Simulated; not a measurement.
# Simulated STM of Ag(110)-(2x1)-Sb surface alloy, part 2 of 3

Aim: Tersoff-Hamann images and vacuum spectra of Ag(110)-(2x1)-Sb surface alloy.

Plane-wave DFT, LDA, built-in PAW (the session's first sound run).

So far, work function, upper face (eV): step 2 (relaxing the slab) 4.61.

## 3. Images and spectra

This step: plane-wave DFT, LDA, built-in PAW; Tersoff-Hamann images.

In the Tersoff-Hamann model the current follows the density of the states between the Fermi level and the bias, at the tip's place. That density is a faint tail, so the mesh is dense, empty bands are added and converged tightly, and narrow windows give the spectrum.

Input file input.yaml:

```yaml
crystal:
  lattice:
    - [4.09, 0.0, 0.0]
    - [0.0, 5.7841334701, 0.0]
    - [0.0, 0.0, 23.0841334701]
  atoms:
    - { symbol: Ag, position: [0.0, 0.0, 0.3682182834] }
    - { symbol: Ag, position: [0.0, 0.5, 0.3682182834] }
    - { symbol: Ag, position: [0.5, 0.25, 0.4308601568] }
    - { symbol: Ag, position: [0.5, 0.75, 0.4308601568] }
    - { symbol: Ag, position: [0.0, 0.0, 0.4884381012] }
    - { symbol: Ag, position: [0.0, 0.5, 0.488565537] }
    - { symbol: Ag, position: [0.5, 0.2483475548, 0.5519135846] }
    - { symbol: Ag, position: [0.5, 0.7516524452, 0.5519135846] }
    - { symbol: Ag, position: [0.0, 0.0, 0.6073656136] }
    - { symbol: Sb, position: [0.0, 0.5, 0.6119041176] }
kpoints:
  mp_grid: { grid: [14, 10, 1] }
hamiltonian:
  xc: lda
scf:
  occupations: { method: fermi_dirac, width: 0.05 }
  convergence: { dr2_threshold: 1.0e-09 }
  n_extra_bands: 22
efield:
  axis: 3
  dipole_correction: true
  ramp_position: 0.97
  ramp_width: 0.06
output:
  band_densities:
    - { e_range: [-0.1, 0] }
    - { e_range: [-0.5, 0] }
    - { e_range: [-1.0, 0] }
    - { e_range: [0, 0.1] }
    - { e_range: [0, 0.5] }
    - { e_range: [0, 1.0] }
    - { e_range: [-2.0, -1.8] }
    - { e_range: [-1.8, -1.6] }
    - { e_range: [-1.6, -1.4] }
    - { e_range: [-1.4, -1.2] }
    - { e_range: [-1.2, -1.0] }
    - { e_range: [-1.0, -0.8] }
    - { e_range: [-0.8, -0.6] }
    - { e_range: [-0.6, -0.4] }
    - { e_range: [-0.4, -0.2] }
    - { e_range: [-0.2, 0.0] }
    - { e_range: [0.0, 0.2] }
    - { e_range: [0.2, 0.4] }
    - { e_range: [0.4, 0.6] }
    - { e_range: [0.6, 0.8] }
    - { e_range: [0.8, 1.0] }
    - { e_range: [1.0, 1.2] }
    - { e_range: [1.2, 1.4] }
    - { e_range: [1.4, 1.6] }
    - { e_range: [1.6, 1.8] }
    - { e_range: [1.8, 2.0] }
  band_residual_tolerance: 0.0001
  dos: { projected: true, e_range: [-5, 4] }
  write_potential: true
  write_density: true
  volumetric_format: npy
```

On the command line:

```sh
> dft run input.yaml --threads 4 --pin off --max-ram 6144MiB --backend cpu --events-out ev --progress --plain --runs-dir out
```

Numbers of over 12 decimals in the logs are rounded to 6 here.

The log of the run:

```text
[...]
Crystal: 10 atoms, lattice volume = 546.104 Å³
Basis set: ecut = 420 eV, 10691 PW (Γ)
Bands: 115, of which v1, the nominal top of the filled ones, is band 93 counted from 1 (92 counted from 0)
Symmetry: 4 space group operations
[...]
k-points: 48 of 140
[...]
SCF iter   1: F=—  HF=-73455.836806 eV  |F-HF|=—  |Δ(HF+E_count)|=         —  Δρ=6.75e-3  dr2=2.14e-1  ethr=1.77e-3  p=-0.040 e·Å  D=-1.31e-2 V/Å  ΔV_dip=0.30 eV  dr2_dipole=3.36e-3  V_vac-E_F(+/−)=4.77/4.47 eV  ⟨swp⟩=7.8  Hψ=23705  notcnv=0  defer=365
[...]
SCF iter  10: F=-73455.784562 eV  HF=-73455.784562 eV  |F-HF|=3.20e-10  |Δ(HF+E_count)|=   3.16e-9  Δρ=1.86e-7  dr2=2.26e-10  ethr=1.00e-12  p=-0.009 e·Å  D=-2.83e-3 V/Å  ΔV_dip=0.07 eV  dr2_dipole=5.38e-12  V_vac-E_F(+/−)=4.64/4.57 eV  ⟨swp⟩=20.3  Hψ=26273  notcnv=0
SCF 1 converged in 10 iterations: F = -73455.784562 eV  dr2 = 2.26e-10
[...]
SCF converged after 10 iterations
Free energy (F): -73455.784562 eV
[...]
Internal energy: -73455.763604 eV  (E = F + TS)
E sigma→0 (E₀):  -73455.774083 eV
Entropy (-TS):   -0.020958 eV (-2.096 meV/atom)
Fermi energy:    2.260174 eV
Dipole field:    D = -0.002834 V/Å  (p = -0.008553 e·Å, saw-weighted, corrected)
Work function:   Φ+ = 4.6380 eV   Φ− = 4.5726 eV
[...]
--- Band table (eV; the first three rows and the last of 48) ---
  k-point 0: bands = [... 89 lower, 0.5130, 0.6429, 1.8587, 2.1627, 2.3538, 2.6533, 3.7447, 4.2697, ... 18 higher]
  k-point 1: bands = [... 89 lower, 0.0953, 1.1229, 1.4679, 1.9145, 2.7318, 3.0164, 3.6585, 4.3758, ... 18 higher]
  k-point 2: bands = [... 89 lower, -0.1232, 0.4741, 1.7188, 2.2734, 2.9041, 2.9388, 4.4042, 4.5707, ... 18 higher]
  k-point 47: bands = [... 89 lower, 0.4521, 0.7242, 1.3825, 1.5972, 1.9071, 2.1374, 3.5835, 3.9210, ... 18 higher]
--- Band densities, each state counted as filled ---
  window                                       electrons  max residual (eV)  cut levels
  e_range: [-0.1, 0]                            0.128571             3.0e-6           0
  e_range: [-0.5, 0]                            1.757143             3.0e-6           0
  e_range: [-1, 0]                              3.485714             3.0e-6           0
  e_range: [0, 0.1]                             0.328571             1.6e-5           0
  e_range: [0, 0.5]                             1.828571             2.6e-5           0
  e_range: [0, 1]                               3.357143             3.5e-5           0
  e_range: [-2, -1.8]                           0.442857             2.2e-6           0
  e_range: [-1.8, -1.6]                         0.700000             1.9e-6           0
  e_range: [-1.6, -1.4]                         0.685714             1.9e-6           0
  e_range: [-1.4, -1.2]                         0.485714             1.8e-6           0
  e_range: [-1.2, -1]                           0.371429             2.1e-6           0
  e_range: [-1, -0.8]                           0.742857             2.7e-6           0
  e_range: [-0.8, -0.6]                         0.614286             2.4e-6           0
  e_range: [-0.6, -0.4]                         0.785714             2.6e-6           0
  e_range: [-0.4, -0.2]                         0.828571             2.7e-6           0
  e_range: [-0.2, 0]                            0.514286             3.0e-6           0
  e_range: [0, 0.2]                             0.585714             2.6e-5           0
  e_range: [0.2, 0.4]                           0.957143             2.3e-5           0
  e_range: [0.4, 0.6]                           0.542857             2.0e-5           0
  e_range: [0.6, 0.8]                           0.828571             2.8e-5           0
  e_range: [0.8, 1]                             0.442857             3.5e-5           0
  e_range: [1, 1.2]                             0.342857             2.6e-5           0
  e_range: [1.2, 1.4]                           0.714286             2.0e-5           0
  e_range: [1.4, 1.6]                           0.871429             3.0e-5           0
  e_range: [1.6, 1.8]                           0.657143             3.1e-5           0
  e_range: [1.8, 2]                             0.342857             3.4e-5           0
```

Wall time 55 s (4 threads of Intel Xeon 6975P-C (Granite Rapids), shared host); peak memory 3.5 GiB; 3.6 min of CPU time.

Numbers from this step:

- energy at zero smearing: -73455.7741 eV
- work function, upper face: 4.638 eV
- work function, lower face: 4.573 eV
- dipole along the normal: -0.008553 e·Å
- decay constant at -0.1 V: 1.252 Å⁻¹
- decay constant at -0.5 V: 1.205 Å⁻¹
- decay constant at -1 V: 1.242 Å⁻¹
- decay constant at +0.1 V: 1.146 Å⁻¹
- decay constant at +0.5 V: 1.118 Å⁻¹
- decay constant at +1 V: 1.103 Å⁻¹
- step between the vacuum levels: 0.06542 eV

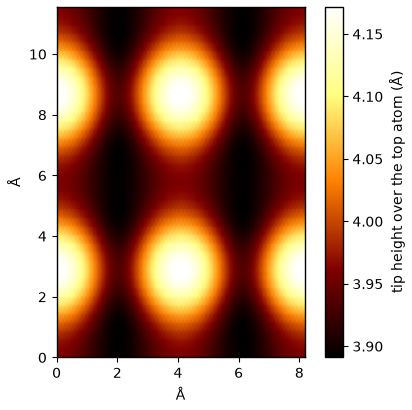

Tip height over the top atom over a1 and a2. Constant current at the density 1.743e-06 e/Å^3, sample bias +0.1 V. The cell is repeated, with its origin at the lower left corner.

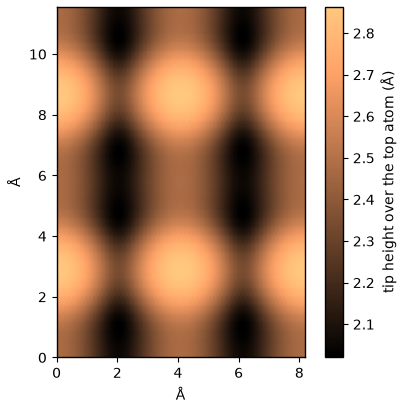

Tip height over the top atom over a1 and a2. Constant current at the density 8.813e-04 e/Å^3, sample bias +1 V. The cell is repeated, with its origin at the lower left corner.

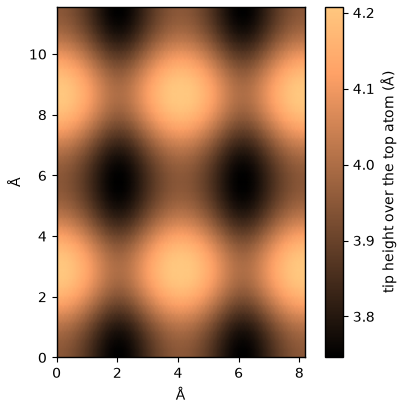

Tip height over the top atom over a1 and a2. Constant current at the density 3.465e-05 e/Å^3, sample bias +1 V. The cell is repeated, with its origin at the lower left corner.

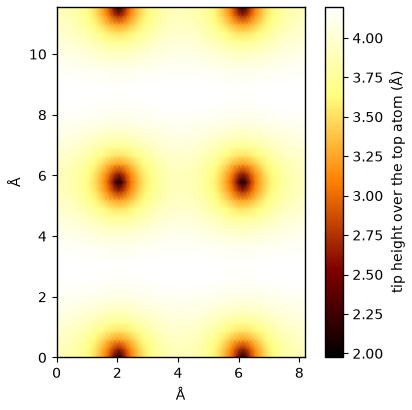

Tip height over the top atom over a1 and a2. Constant current at the density 4.263e-07 e/Å^3, sample bias -0.1 V. The cell is repeated, with its origin at the lower left corner.

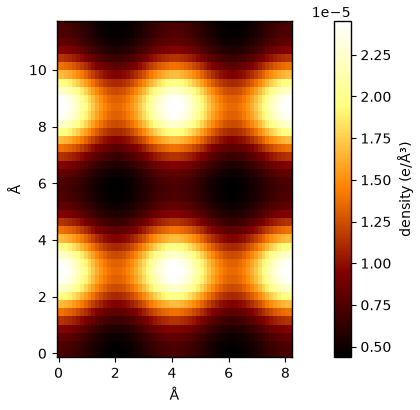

Density over a1 and a2. Constant height 4 Å over the top atom, sample bias -0.5 V. The cell is repeated, with its origin at the lower left corner.

Local density of states 4 A over the top atom against energy, zero at the Fermi level; values in e/(Å³ eV):

| energy (eV) | mean over the cell | over Sb (atom 10) | over Ag (atom 9) |
| --- | --- | --- | --- |
| -1.90 | 4.6e-6 | 8.2e-6 | 4.2e-6 |
| -1.70 | 8.5e-6 | 1.3e-5 | 9.0e-6 |
| -1.50 | 8.2e-6 | 1.4e-5 | 8.9e-6 |
| -1.30 | 8.6e-6 | 1.3e-5 | 9.2e-6 |
| -1.10 | 4.5e-6 | 9.2e-6 | 3.8e-6 |
| -0.90 | 1.5e-5 | 1.8e-5 | 2.0e-5 |
| -0.70 | 1.5e-5 | 1.9e-5 | 1.9e-5 |
| -0.50 | 1.7e-5 | 3.7e-5 | 1.3e-5 |
| -0.30 | 2.6e-5 | 5.5e-5 | 1.6e-5 |
| -0.10 | 2.1e-5 | 4.7e-5 | 1.1e-5 |
| -0.05 | 4.3e-6 | 6.9e-6 | 3.3e-6 |
| 0.05 | 1.7e-5 | 2.7e-5 | 1.6e-5 |
| 0.10 | 1.2e-5 | 2.1e-5 | 9.9e-6 |
| 0.30 | 4.9e-5 | 9.2e-5 | 2.8e-5 |
| 0.50 | 3.4e-5 | 6.0e-5 | 2.5e-5 |
| 0.70 | 5.3e-5 | 7.9e-5 | 5.9e-5 |
| 0.90 | 2.5e-5 | 3.7e-5 | 3.2e-5 |
| 1.10 | 1.2e-5 | 1.4e-5 | 2.1e-5 |
| 1.30 | 4.0e-5 | 4.9e-5 | 5.5e-5 |
| 1.50 | 5.4e-5 | 6.2e-5 | 8.6e-5 |
| 1.70 | 6.9e-5 | 4.5e-5 | 1.1e-4 |
| 1.90 | 3.4e-5 | 1.1e-5 | 7.2e-5 |

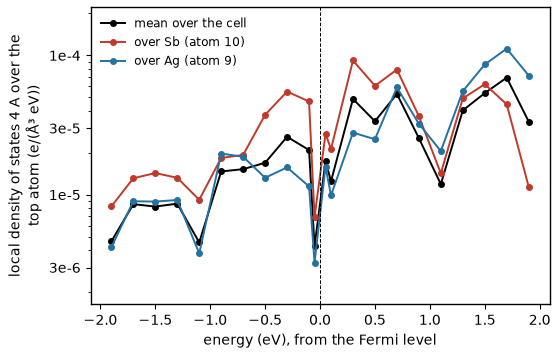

Local density of states 4 A over the top atom against energy.

States from 0 to 0.5 eV. Planar mean of the window's density against height over the top atom:

| height over the top atom (Å) | planar mean of the window's density (e/Å³) |
| --- | --- |
| 1.50 | 0.00295 |
| 1.75 | 0.00185 |
| 2.00 | 0.00113 |
| 2.25 | 6.8e-4 |
| 2.50 | 4.0e-4 |
| 2.75 | 2.4e-4 |
| 3.00 | 1.4e-4 |
| 3.25 | 8.0e-5 |
| 3.50 | 4.6e-5 |
| 3.75 | 2.6e-5 |
| 4.00 | 1.5e-5 |
| 4.25 | 8.6e-6 |
| 4.50 | 4.9e-6 |
| 4.75 | 2.8e-6 |
| 5.00 | 1.6e-6 |
| 5.25 | 8.9e-7 |
| 5.50 | 5.0e-7 |
| 5.75 | 2.9e-7 |
| 6.00 | 1.6e-7 |
| 6.25 | 9.1e-8 |
| 6.50 | 5.1e-8 |
| 6.75 | 2.9e-8 |
| 7.00 | 1.6e-8 |

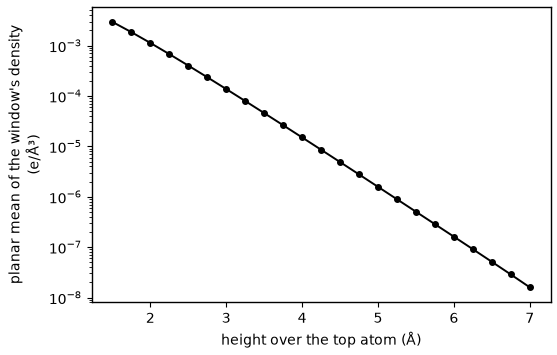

Planar mean of the window's density, plotted against height over the top atom.

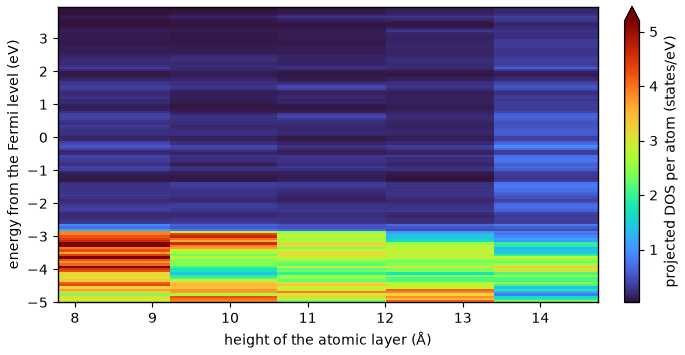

Projected DOS per atom over height of the atomic layer and energy from the Fermi level. Layers: Ag2 Ag2 Ag2 Ag2 AgSb from below.

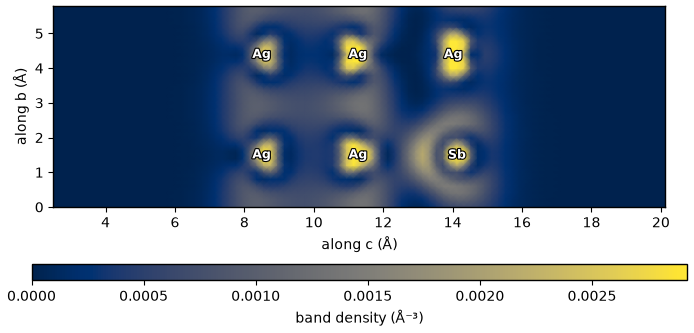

Band density in the cb plane at fractional x = 0.000, with atoms of Ag and Sb within 0.2 Å of it. The map starts off the cell's origin, so that atoms lie inside it. The far vacuum is left out of the map.

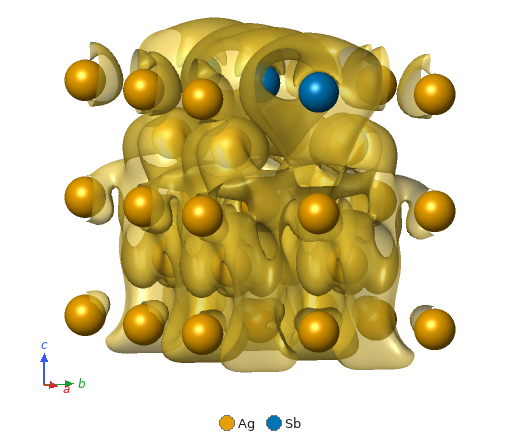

Surface of band density = 5.6e-4 Å⁻³, which holds about 70 % of the integral of its size. 2×1×1 cells are drawn.

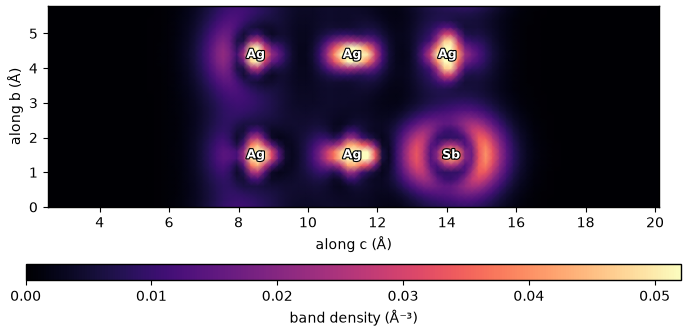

Band density in the cb plane at fractional x = 0.000, with atoms of Ag and Sb within 0.2 Å of it. The map starts off the cell's origin, so that atoms lie inside it. The far vacuum is left out of the map.

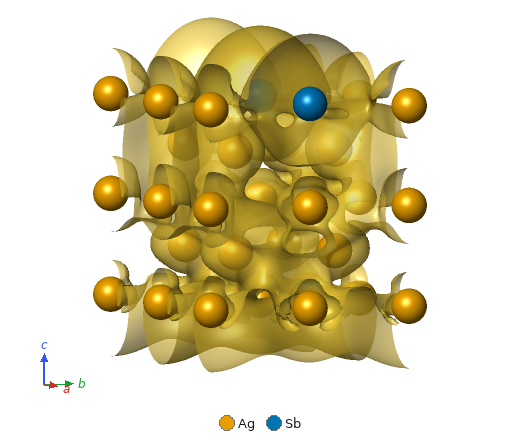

Surface of band density = 0.0064 Å⁻³, which holds about 70 % of the integral of its size. 2×1×1 cells are drawn.

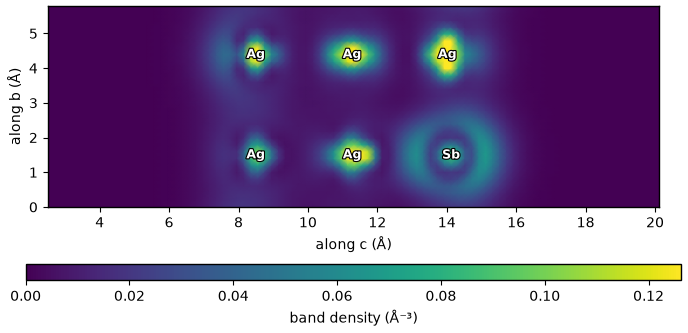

Band density in the cb plane at fractional x = 0.000, with atoms of Ag and Sb within 0.2 Å of it. The map starts off the cell's origin, so that atoms lie inside it. The far vacuum is left out of the map.

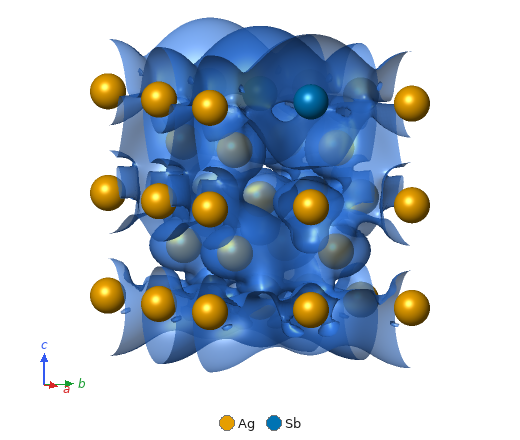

Surface of band density = 0.013 Å⁻³, which holds about 70 % of the integral of its size. 2×1×1 cells are drawn.

By hand: a state at energy E under a flat barrier decays with κ = 0.512 √(barrier in eV) Å⁻¹. For the window at +0.1 V the mean barrier is 4.64 − (+0.05) = 4.59 eV, so κ = 1.10 Å⁻¹ for states at the zone centre; the fit gives 1.15 Å⁻¹. It is larger, as for states with momentum along the surface, which decay faster.

Over the biases and setpoints the corrugation runs from 0.29 to 2.2 Å.

## 4. Varying the input

A run with a changed input: it repeats the earlier run that gave the images with kpoints.mp_grid.grid from [14, 10, 1] to [4, 3, 1]; its output block differs too.

input.yaml, the sections that differ from step 3:

```yaml
kpoints:
  mp_grid: { grid: [4, 3, 1] }
output:
  band_densities: [{ e_range: [-0.5, 0] }, { e_range: [0, 0.5] }]
  write_potential: true
  write_density: true
  volumetric_format: npy
# crystal, hamiltonian, scf, efield: as in step 3
```

The log of the run:

```text
[...]
Crystal: 10 atoms, lattice volume = 546.104 Å³
Basis set: ecut = 420 eV, 10691 PW (Γ)
Bands: 115, of which v1, the nominal top of the filled ones, is band 93 counted from 1 (92 counted from 0)
Symmetry: 4 space group operations
[...]
k-points: 6 of 12
[...]
SCF iter   1: F=—  HF=-73455.953945 eV  |F-HF|=—  |Δ(HF+E_count)|=         —  Δρ=6.83e-3  dr2=2.24e-1  ethr=1.77e-3  p=-0.040 e·Å  D=-1.31e-2 V/Å  ΔV_dip=0.30 eV  dr2_dipole=3.56e-3  V_vac-E_F(+/−)=4.74/4.43 eV  ⟨swp⟩=8.5  Hψ=3058  notcnv=0  defer=29
[...]
SCF iter  10: F=-73455.901011 eV  HF=-73455.901011 eV  |F-HF|=2.18e-10  |Δ(HF+E_count)|=   1.75e-9  Δρ=1.98e-7  dr2=1.87e-10  ethr=1.00e-12  p=-0.003 e·Å  D=-1.01e-3 V/Å  ΔV_dip=0.02 eV  dr2_dipole=1.36e-12  V_vac-E_F(+/−)=4.64/4.62 eV  ⟨swp⟩=33.8  Hψ=3016  notcnv=0
the search or the solves at the SCF's close seem to have found levels that the self-consistency loop had missed (the run counts 1). By its estimate they hold under 1e-12 electrons; where the run keeps them, the occupations were computed again with them
SCF 1 converged in 10 iterations: F = -73455.901011 eV  dr2 = 1.87e-10
[...]
SCF converged after 10 iterations
Free energy (F): -73455.901011 eV
[...]
Internal energy: -73455.882656 eV  (E = F + TS)
E sigma→0 (E₀):  -73455.891833 eV
Entropy (-TS):   -0.018355 eV (-1.835 meV/atom)
Fermi energy:    2.254997 eV
Dipole field:    D = -0.001006 V/Å  (p = -0.003037 e·Å, saw-weighted, corrected)
Work function:   Φ+ = 4.6429 eV   Φ− = 4.6196 eV
[...]
--- Band table (eV; the first three rows and the last of 6) ---
  k-point 0: bands = [... 89 lower, 0.4779, 0.6128, 1.8428, 2.1145, 2.2997, 2.6095, 3.7226, 4.2558, ... 18 higher]
  k-point 1: bands = [... 89 lower, -0.6050, 0.0001, 1.4797, 2.4892, 3.2452, 3.6786, 4.4858, 5.1739, ... 18 higher]
  k-point 2: bands = [... 89 lower, 0.5137, 0.6467, 1.2153, 1.9009, 2.7110, 2.7873, 3.0520, 4.4487, ... 18 higher]
  k-point 5: bands = [... 89 lower, 0.5544, 0.6585, 1.2034, 1.3319, 2.0608, 2.6709, 3.2217, 3.7379, ... 18 higher]
--- Band densities, each state counted as filled ---
  window                                       electrons  max residual (eV)  cut levels
  e_range: [-0.5, 0]                            1.833333             2.8e-6           0
  e_range: [0, 0.5]                             1.500000             2.0e-5           0
```

The job ended after 6.7 s (4 threads; peak memory 1.6 GiB).

| quantity | this run | earlier run | difference |
| --- | --- | --- | --- |
| work function, upper face (eV) | 4.643 | 4.638 | 0.0048 |
| work function, lower face (eV) | 4.620 | 4.573 | 0.047 |
| dipole along the normal (e·Å) | -0.003037 | -0.008553 | 0.0055 |
| decay constant at -0.5 V (Å⁻¹) | 1.258 | 1.205 | 0.052 |
| decay constant at +0.5 V (Å⁻¹) | 1.095 | 1.118 | -0.023 |
| corrugation at +0.5 V, setpoint from 2.5 Å (Å) | 0.7557 | 0.8645 | -0.11 |

What moves beyond 0.01 in its unit (for the dipole 0.5 % and 5e-5 e·Å, for corrugations under 0.1 Å a tenth of their size): dipole along the normal (+0.00552 e·Å), corrugation at +0.5 V, setpoint from 2.5 Å (-0.109 Å), decay constant at -0.5 V (+0.0525 Å⁻¹), work function, lower face (+0.047 eV) and decay constant at +0.5 V (-0.0233 Å⁻¹).

The change shows in the results, which are not taken further.

[end of part 2 of 3]

[Logs are printed without paths, hosts, clocks, repeated set-up lines and the standing remarks that a program may print on its own settings, such as how far it seeks lower states.]

[Hosts, paths, dates, database ids (printed as entryN), source tags and the programs' standing remarks are cut or masked in the printed files.]
